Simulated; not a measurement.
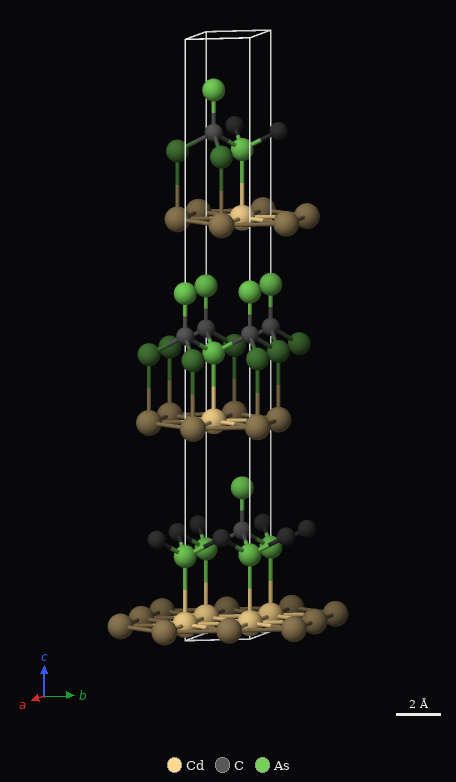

*The structure as given in the input (ball-and-stick view of the cell 3 times as large as that of the calculation, set on its symmetry axes, seen slightly off an axis; neighbours outside the cell are drawn fainter). An atom can appear more than once, as a periodic image.*

**CdAs$_{2}$C: molecular dynamics (part 1 of 3)**

The run: molecular dynamics of CdAs$_{2}$C (4 atoms in the cell). Method and program: DFT, r2SCAN, plane waves, PAW, no spin polarisation.

The structure was built on a prototype by a generator; it need not be a known phase. The geometry comes from this level: r2SCAN. It belongs to a series of runs on one base structure; here: nve at 100 K.

Input file
```yaml
crystal:
  lattice:
    - [1.5183411176, 0.876614653, 9.2838276052]
    - [-1.5183411176, 0.876614653, 9.2838276052]
    - [0.0, -1.7532293059, 9.2838276052]
  atoms:
    - { symbol: Cd, position: [0.9735878035, -0.0264121965, -0.0264121965] }
    - { symbol: C, position: [0.493581991, 0.493581991, 0.493581991] }
    - { symbol: As, position: [0.4227695777, 0.4227695777, 0.4227695777] }
    - { symbol: As, position: [0.8600606279, 0.8600606279, 0.8600606279] }
kpoints:
  mp_grid: { grid: [6, 6, 6] }
hamiltonian:
  xc: r2scan
scf:
  occupations: { method: fermi_dirac, width: 0.02 }
md:
  ensemble: nve
  temperature: 100
  timestep: 1.5
  n_steps: 30
  initial_velocities: maxwell_boltzmann
  seed: 6918
```

Launch command:
```bash
dft run input.yaml --threads 4 --pin off --max-ram 3686MiB --backend cpu --events-out ev --progress --plain --runs-dir out
```

What the program printed
```
Warning: md: disabling space-group detection — thermal motion breaks the input geometry's symmetry, so no spatial operation reduces the k-mesh or symmetrises the density; time reversal is kept, so that k and −k are solved as one point where they differ and the mesh holds both, and exact exchange and, on two spinor components, a DFT+U term hold to it where the run has them: on two components no moment then forms, and a state that bears one, which a typed moment (crystal.atoms[].spin; refused beside efield: under a hybrid functional) reaches, can lie lower, under hf by electronvolts; crystal.symmetry.detect: false (a key that needs symmetry detection or time reversal refuses this as the deck is read) with time_reversal: false beside it drops time reversal too
basis.fft_grid_basis auto: the FFT boxes are laid along the combinations [[1, 0, -1], [0, 1, -1], [0, 0, 1]] of the cell's own vectors, 3.037, 3.037 and 9.448 Å long. The dense box has 24×24×72 points. Along the cell's own vectors, as sized, it would have 72×72×72, 9.00 times as many. Of the 6 symmetry operations that the crystal satisfies within crystal.symmetry.tolerance (time reversal apart; of a slab, those that keep its plane) the dense box along the cell's own vectors carries 6, and the one as laid loses 4 of those. basis.fft_grid_basis: typed keeps the cell's own vectors: state it where this run's energies or levels are differenced outside the engine with another run's, or held beside a run that keeps those vectors.
Engine: dft, aarch64-unknown-linux-gnu
Pseudopotentials: kind: paw
Pseudopotential: Cd, paw, valence charge 20, recommended cutoff 500 eV (meta_gga), Cd.paw
Pseudopotential: C, paw, valence charge 4, recommended cutoff 500 eV (meta_gga), C.paw
Pseudopotential: As, paw, valence charge 15, recommended cutoff 500 eV (meta_gga), As.paw
Functional definition: r2SCAN
  parameter k0 = 0.174
  parameter k1 = 0.065
  parameter a1 = 4.9479
  exchange = r2scan_x(k0 = k0, k1 = k1, a1 = a1)
  correlation = r2scan_c
Crystal: 4 atoms, lattice volume = 74.141 Å³
Basis set: ecut = 500 eV, 1893 PW (Γ), FFT grids on a1−a3, a2−a3, a3, exchange–correlation on 96×96×288 points (64 copies of the dense FFT grid, shifted against one another)
Bands: 33, of which v1, the nominal top of the filled ones, is band 27 counted from 1 (26 counted from 0)
Symmetry: 1 space group operations
k-points: 112 of 216 (time reversal used)
Non-local potential: Cd, projectors of the file, l = 0: 3, l = 1: 2, l = 2: 2, l = 3: 1
Non-local potential: C, projectors of the file, l = 0: 2, l = 1: 2, l = 2: 1
Non-local potential: As, projectors of the file, l = 0: 2, l = 1: 2, l = 2: 3, l = 3: 1
PAW form: soft (Blöchl's): semilocal exchange-correlation on the pseudo side does not see the compensation charge
PAW frozen core: Cd, regenerated for the run's functional (the file was generated under x = pbe(κ = 0.804, μ = 0.2195149727645171), c = pbe(β = 0.06672455060314922))
PAW frozen core: C, regenerated for the run's functional (the file was generated under x = pbe(κ = 0.804, μ = 0.2195149727645171), c = pbe(β = 0.06672455060314922))
PAW frozen core: As, regenerated for the run's functional (the file was generated under x = pbe(κ = 0.804, μ = 0.2195149727645171), c = pbe(β = 0.06672455060314922))
PAW one-centre angular grid: Cd, 590 points (default); XC on 160 Gauss nodes
PAW one-centre angular grid: C, 302 points (default); XC on 239 of its mesh's 2573 points in the sphere
PAW one-centre angular grid: As, 590 points (default); XC on 160 Gauss nodes
Initial density: superposition of atomic densities (neutral atoms: chi_scale 0, normalization atom), corrected by the library's trained network
Initial wavefunctions: pseudopotential atomic-orbital guess
Functional: x = r2scan, c = r2scan; τ floored in thin density (d = 2e-4 eV/Å³)
SCF iter   1: F=—  HF=-18247.014207 eV  |F-HF|=—  |Δ(HF+E_count)|=         —  Δρ=6.97e-3  dr2=1.02e-1  dr2_τ=1.03e-1  ethr=1.77e-3  ⟨swp⟩=6.1  Hψ=14004  notcnv=0
preconditioner: auto → Kerker (q_TF=auto, 2.588 Å⁻¹)  [metal: Δε(μ)=0.016 eV  Ē_g=11.740 eV  σ=0.020 eV  W_gap=0.19  n_scr=24 (ndim 8)  ℏωp=22.0 eV  f_vac=0.004  D(μ)=7.42/eV (n_scr^D=90)]
SCF iter   2: F=—  HF=-18247.046263 eV  |F-HF|=—  |Δ(HF+E_count)|=   3.21e-2  Δρ=4.09e-3  dr2=5.16e-2  dr2_τ=5.11e-4  ethr=1.88e-4  ⟨swp⟩=3.0  Hψ=7098  notcnv=0  defer=182
SCF iter   3: F=—  HF=-18247.042175 eV  |F-HF|=—  |Δ(HF+E_count)|=   4.09e-3  Δρ=1.72e-3  dr2=1.87e-2  dr2_τ=6.45e-5  ethr=9.56e-5  ⟨swp⟩=2.0  Hψ=4026  notcnv=0  defer=182
SCF iter   4: F=—  HF=-18247.039395 eV  |F-HF|=—  |Δ(HF+E_count)|=   2.78e-3  Δρ=9.95e-4  dr2=2.72e-3  dr2_τ=4.84e-5  ethr=3.47e-5  ⟨swp⟩=2.2  Hψ=4321  notcnv=0  defer=182
SCF iter   5: F=—  HF=-18247.039139 eV  |F-HF|=—  |Δ(HF+E_count)|=   2.56e-4  Δρ=4.29e-4  dr2=5.74e-4  dr2_τ=8.54e-6  ethr=5.04e-6  ⟨swp⟩=2.0  Hψ=4525  notcnv=0  defer=182
SCF iter   6: F=—  HF=-18247.039099 eV  |F-HF|=—  |Δ(HF+E_count)|=   4.01e-5  Δρ=1.43e-4  dr2=1.07e-4  dr2_τ=3.50e-7  ethr=1.06e-6  ⟨swp⟩=2.1  Hψ=5037  notcnv=0  defer=182
SCF iter   7: F=—  HF=-18247.039090 eV  |F-HF|=—  |Δ(HF+E_count)|=   8.62e-6  Δρ=8.62e-5  dr2=3.44e-5  dr2_τ=2.79e-7  ethr=1.98e-7  ⟨swp⟩=2.0  Hψ=6046  notcnv=0  defer=182
SCF iter   8: F=—  HF=-18247.039092 eV  |F-HF|=—  |Δ(HF+E_count)|=   2.37e-6  Δρ=4.19e-5  dr2=6.33e-6  dr2_τ=3.21e-8  ethr=6.37e-8  ⟨swp⟩=2.0  Hψ=6095  notcnv=0  defer=182
SCF iter   9: F=—  HF=-18247.039083 eV  |F-HF|=—  |Δ(HF+E_count)|=   9.38e-6  Δρ=1.69e-5  dr2=1.10e-6  dr2_τ=3.26e-9  ethr=1.17e-8  ⟨swp⟩=2.7  Hψ=5607  notcnv=0  defer=182
SCF iter  10: F=—  HF=-18247.039077 eV  |F-HF|=—  |Δ(HF+E_count)|=   6.11e-6  Δρ=8.36e-6  dr2=1.50e-7  dr2_τ=1.76e-9  ethr=2.04e-9  ⟨swp⟩=2.1  Hψ=4333  notcnv=0  defer=182
SCF iter  11: F=—  HF=-18247.039077 eV  |F-HF|=—  |Δ(HF+E_count)|=   6.77e-9  Δρ=4.54e-6  dr2=3.78e-8  dr2_τ=6.55e-10  ethr=2.78e-10  ⟨swp⟩=2.0  Hψ=5782  notcnv=0  defer=182
SCF iter  12: F=—  HF=-18247.039077 eV  |F-HF|=—  |Δ(HF+E_count)|=   4.17e-9  Δρ=1.41e-6  dr2=6.08e-9  dr2_τ=5.68e-11  ethr=7.00e-11  ⟨swp⟩=2.0  Hψ=4687  notcnv=0  defer=182
SCF iter  13: F=-18247.039077 eV  HF=-18247.039077 eV  |F-HF|=1.01e-9  |Δ(HF+E_count)|=  3.49e-10  Δρ=6.00e-7  dr2=7.42e-10  dr2_τ=1.26e-11  ethr=7.41e-12  ⟨swp⟩=4.0  Hψ=11459  notcnv=0
SCF 1 converged in 13 iterations: F = -18247.039077 eV  dr2 = 7.42e-10
  greatest PAW one-centre occupation: 1.001 electrons in one spin orbital (limit 2), on the Cd atom at site 0 (counted from 0), in its partial waves of l = 1
md step     0: t =     0.00 fs  T =   100.0 K  F+E_penalty+E_count = -18247.03907685 eV  E_kin = 0.038778 eV  conserved = -18247.00029885 eV  (13 SCF iters)
Initial density: handed on by an earlier stage of this run
Initial wavefunctions: those handed on with the density
iter 1 solved again at ethr=1.69e-7 eV; its pass at ethr=3.10e-3 eV (dr2=9.12e-5 eV) is discarded
SCF iter   1: F=—  HF=-18247.038532 eV  |F-HF|=—  |Δ(HF+E_count)|=         —  Δρ=3.49e-4  dr2=1.06e-4  dr2_τ=8.34e-4  ethr=1.69e-7  ⟨swp⟩=2.1  Hψ=17206  notcnv=0
preconditioner: auto → Kerker (q_TF=auto, 2.588 Å⁻¹)  [metal: Δε(μ)=0.001 eV  Ē_g=11.675 eV  σ=0.020 eV  W_gap=0.02  n_scr=24 (ndim 8)  ℏωp=22.0 eV  f_vac=0.007  D(μ)=7.53/eV (n_scr^D=90)]
SCF iter   2: F=—  HF=-18247.038940 eV  |F-HF|=—  |Δ(HF+E_count)|=   4.08e-4  Δρ=2.05e-4  dr2=4.26e-5  dr2_τ=7.63e-7  ethr=1.69e-7  ⟨swp⟩=2.0  Hψ=6727  notcnv=0
SCF iter   3: F=—  HF=-18247.038934 eV  |F-HF|=—  |Δ(HF+E_count)|=   5.98e-6  Δρ=6.85e-5  dr2=1.23e-5  dr2_τ=2.80e-7  ethr=7.88e-8  ⟨swp⟩=2.1  Hψ=4353  notcnv=0
SCF iter   4: F=—  HF=-18247.038929 eV  |F-HF|=—  |Δ(HF+E_count)|=   4.79e-6  Δρ=2.57e-5  dr2=3.51e-6  dr2_τ=2.72e-8  ethr=2.28e-8  ⟨swp⟩=2.0  Hψ=4049  notcnv=0
SCF iter   5: F=—  HF=-18247.038913 eV  |F-HF|=—  |Δ(HF+E_count)|=   1.60e-5  Δρ=1.21e-5  dr2=9.38e-7  dr2_τ=8.07e-9  ethr=6.51e-9  ⟨swp⟩=1.8  Hψ=3873  notcnv=0
SCF iter   6: F=—  HF=-18247.038913 eV  |F-HF|=—  |Δ(HF+E_count)|=   1.30e-7  Δρ=7.66e-6  dr2=1.69e-7  dr2_τ=2.75e-9  ethr=1.74e-9  ⟨swp⟩=2.0  Hψ=6263  notcnv=0
SCF iter   7: F=—  HF=-18247.038913 eV  |F-HF|=—  |Δ(HF+E_count)|=   4.83e-8  Δρ=4.12e-6  dr2=4.25e-8  dr2_τ=1.94e-10  ethr=3.13e-10  ⟨swp⟩=2.0  Hψ=6275  notcnv=0
SCF iter   8: F=—  HF=-18247.038913 eV  |F-HF|=—  |Δ(HF+E_count)|=   1.50e-9  Δρ=1.58e-6  dr2=4.75e-9  dr2_τ=1.83e-10  ethr=7.86e-11  ⟨swp⟩=2.0  Hψ=6269  notcnv=0
SCF iter   9: F=-18247.038913 eV  HF=-18247.038913 eV  |F-HF|=5.06e-10  |Δ(HF+E_count)|=  2.84e-10  Δρ=5.52e-7  dr2=7.55e-10  dr2_τ=2.64e-11  ethr=7.41e-12  ⟨swp⟩=4.0  Hψ=11122  notcnv=0
SCF 2 converged in 9 iterations: F = -18247.038913 eV  dr2 = 7.55e-10
md step     1: t =     1.50 fs  T =    99.6 K  F+E_penalty+E_count = -18247.03891305 eV  E_kin = 0.038614 eV  conserved = -18247.00029895 eV  (9 SCF iters)
[... from here on the SCF iterations and repeated set-up lines of each step are left out, up to the last step ...]
SCF 3 converged in 9 iterations: F = -18247.038277 eV  dr2 = 7.62e-10
md step     2: t =     3.00 fs  T =    97.9 K  F+E_penalty+E_count = -18247.03827707 eV  E_kin = 0.037982 eV  conserved = -18247.00029543 eV  (9 SCF iters)
SCF 4 converged in 9 iterations: F = -18247.037229 eV  dr2 = 6.65e-10
md step     3: t =     4.50 fs  T =    95.3 K  F+E_penalty+E_count = -18247.03722894 eV  E_kin = 0.036940 eV  conserved = -18247.00028851 eV  (9 SCF iters)
SCF 5 converged in 8 iterations: F = -18247.035882 eV  dr2 = 3.70e-9
md step     4: t =     6.00 fs  T =    91.8 K  F+E_penalty+E_count = -18247.03588198 eV  E_kin = 0.035603 eV  conserved = -18247.00027895 eV  (8 SCF iters)
SCF 6 converged in 3 iterations: F = -18247.034390 eV  dr2 = 1.13e-9
md step     5: t =     7.50 fs  T =    88.0 K  F+E_penalty+E_count = -18247.03438991 eV  E_kin = 0.034122 eV  conserved = -18247.00026806 eV  (3 SCF iters)
SCF 7 converged in 2 iterations: F = -18247.032927 eV  dr2 = 2.51e-9
md step     6: t =     9.00 fs  T =    84.2 K  F+E_penalty+E_count = -18247.03292655 eV  E_kin = 0.032669 eV  conserved = -18247.00025751 eV  (2 SCF iters)
SCF 8 converged in 3 iterations: F = -18247.031661 eV  dr2 = 5.06e-10
md step     7: t =    10.50 fs  T =    81.0 K  F+E_penalty+E_count = -18247.03166082 eV  E_kin = 0.031412 eV  conserved = -18247.00024881 eV  (3 SCF iters)
SCF 9 converged in 2 iterations: F = -18247.030731 eV  dr2 = 1.14e-9
md step     8: t =    12.00 fs  T =    78.6 K  F+E_penalty+E_count = -18247.03073128 eV  E_kin = 0.030488 eV  conserved = -18247.00024328 eV  (2 SCF iters)
SCF 10 converged in 2 iterations: F = -18247.030225 eV  dr2 = 2.66e-9
md step     9: t =    13.50 fs  T =    77.3 K  F+E_penalty+E_count = -18247.03022470 eV  E_kin = 0.029983 eV  conserved = -18247.00024190 eV  (2 SCF iters)
SCF 11 converged in 8 iterations: F = -18247.030163 eV  dr2 = 1.83e-9
md step    10: t =    15.00 fs  T =    77.2 K  F+E_penalty+E_count = -18247.03016273 eV  E_kin = 0.029918 eV  conserved = -18247.00024481 eV  (8 SCF iters)
SCF 12 converged in 3 iterations: F = -18247.030499 eV  dr2 = 1.07e-9
md step    11: t =    16.50 fs  T =    78.0 K  F+E_penalty+E_count = -18247.03049942 eV  E_kin = 0.030248 eV  conserved = -18247.00025142 eV  (3 SCF iters)
SCF 13 converged in 2 iterations: F = -18247.031130 eV  dr2 = 3.57e-9
md step    12: t =    18.00 fs  T =    79.6 K  F+E_penalty+E_count = -18247.03113018 eV  E_kin = 0.030870 eV  conserved = -18247.00026062 eV  (2 SCF iters)
SCF 14 converged in 3 iterations: F = -18247.031910 eV  dr2 = 1.83e-9
md step    13: t =    19.50 fs  T =    81.6 K  F+E_penalty+E_count = -18247.03191027 eV  E_kin = 0.031640 eV  conserved = -18247.00027074 eV  (3 SCF iters)
SCF 15 converged in 2 iterations: F = -18247.032679 eV  dr2 = 3.23e-9
md step    14: t =    21.00 fs  T =    83.6 K  F+E_penalty+E_count = -18247.03267934 eV  E_kin = 0.032399 eV  conserved = -18247.00028010 eV  (2 SCF iters)
SCF 16 converged in 3 iterations: F = -18247.033287 eV  dr2 = 9.80e-10
md step    15: t =    22.50 fs  T =    85.1 K  F+E_penalty+E_count = -18247.03328724 eV  E_kin = 0.033000 eV  conserved = -18247.00028732 eV  (3 SCF iters)
SCF 17 converged in 2 iterations: F = -18247.033617 eV  dr2 = 2.04e-9
md step    16: t =    24.00 fs  T =    85.9 K  F+E_penalty+E_count = -18247.03361660 eV  E_kin = 0.033325 eV  conserved = -18247.00029153 eV  (2 SCF iters)
SCF 18 converged in 4 iterations: F = -18247.033598 eV  dr2 = 2.12e-9
md step    17: t =    25.50 fs  T =    85.9 K  F+E_penalty+E_count = -18247.03359849 eV  E_kin = 0.033306 eV  conserved = -18247.00029230 eV  (4 SCF iters)
SCF 19 converged in 4 iterations: F = -18247.033219 eV  dr2 = 7.62e-10
md step    18: t =    27.00 fs  T =    84.9 K  F+E_penalty+E_count = -18247.03321911 eV  E_kin = 0.032929 eV  conserved = -18247.00028969 eV  (4 SCF iters)
SCF 20 converged in 2 iterations: F = -18247.032517 eV  dr2 = 2.25e-9
md step    19: t =    28.50 fs  T =    83.1 K  F+E_penalty+E_count = -18247.03251745 eV  E_kin = 0.032233 eV  conserved = -18247.00028436 eV  (2 SCF iters)
SCF 21 converged in 8 iterations: F = -18247.031575 eV  dr2 = 1.80e-9
```

The r2SCAN dynamics run behind this (4 atoms in its input) took 6.6 min of wall time on 4 threads of Arm Neoverse N1, with a peak memory of 0.85 GiB. The host was shared, so the time is rough. The program was a development build.
